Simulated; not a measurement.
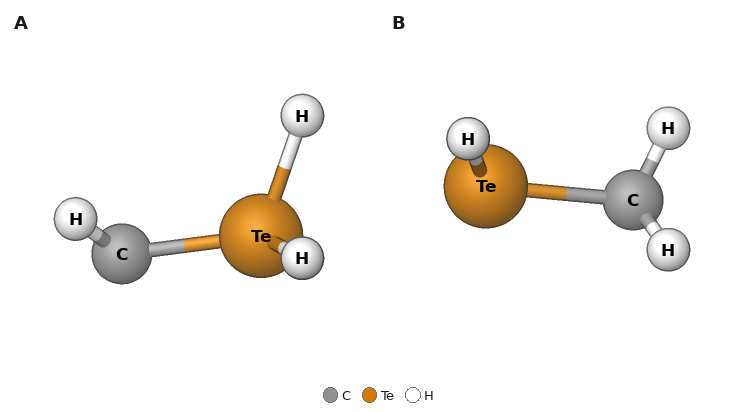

2 stationary structures of one formula. Charge −1, singlet. Geometries: PBE0-D4/def2-TZVPD. Electronic energies: PBE0-D4/def2-TZVPD, without zero-point energy. No frequency run is at hand to confirm each as a minimum.

**Rank them by energy, lowest first.**

B is lowest (Cs); A lies 3.058 eV above it (Cs).

Timing: of two timed runs behind this (PBE0-D4/def2-TZVPD), the shorter took 12 s of wall time and the longer 14 s, on 2 threads of Arm Neoverse V2. Shared hosts; development build.
